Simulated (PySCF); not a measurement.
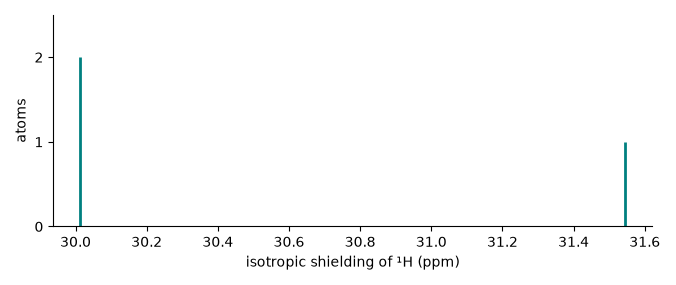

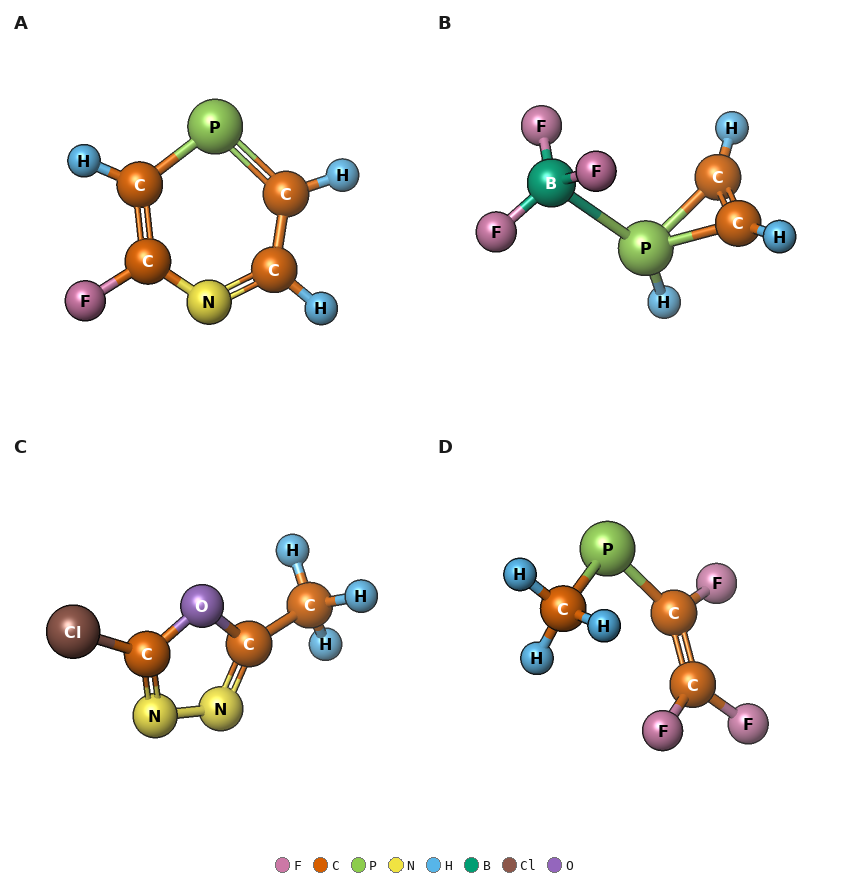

The sticks are computed shieldings of one of the molecules, for one fixed geometry (GFN2-xTB) with near-equal lines merged to their mean. Low shielding means a high chemical shift. Method: GIAO PBE0/pcSseg-1 NMR shielding, non-relativistic, gas phase (PySCF 2.14.0).

> Match the spectrum to a structure.

D, `C[P-]C(F)=C(F)F`. Its 3 H atoms give lines at 30.01 (2 atoms), 31.54 ppm.

The geometry is semi-empirical. Around B, P such bond lengths and angles can be off by a tenth of an ångström or more and by several degrees, and values that hang on the shape move with them.

Time and hardware: 4 timed runs behind this (PBE0/pcSseg-1 NMR shielding; inputs of 10 atoms) took 35 to 44 s of wall time each, on one thread (processor not recorded).
